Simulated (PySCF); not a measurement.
```xyz
2

Ac    0.0000    0.0000   -0.1135
B     0.0000    0.0000    2.3415
```

All numbers below come from PBE0/ANO-RCC-VDZP, spin-free X2C-1e, Gaussian nucleus, at a bond length of 2.455 Å in PySCF 2.14.0.

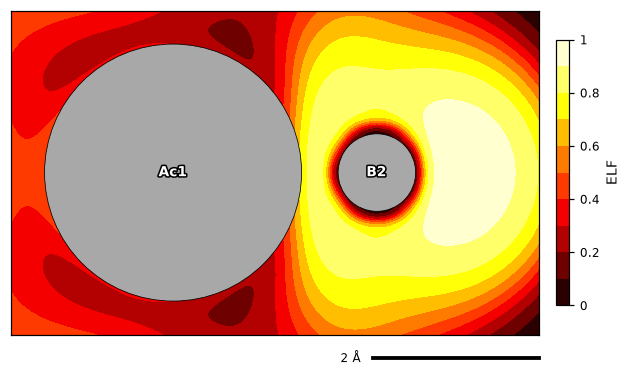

AcB (quintet). Electron localisation function on a plane that holds the molecular axis. Grey discs cover the atomic cores.

### Describe what can be read from this map.

The plane passes through Ac and B nuclei. Ac–B (2.45 Å): the ELF peaks at about 0.85 in the valence shell of B, 0.8 Å from its nucleus, and is about 0.45 at the midpoint.
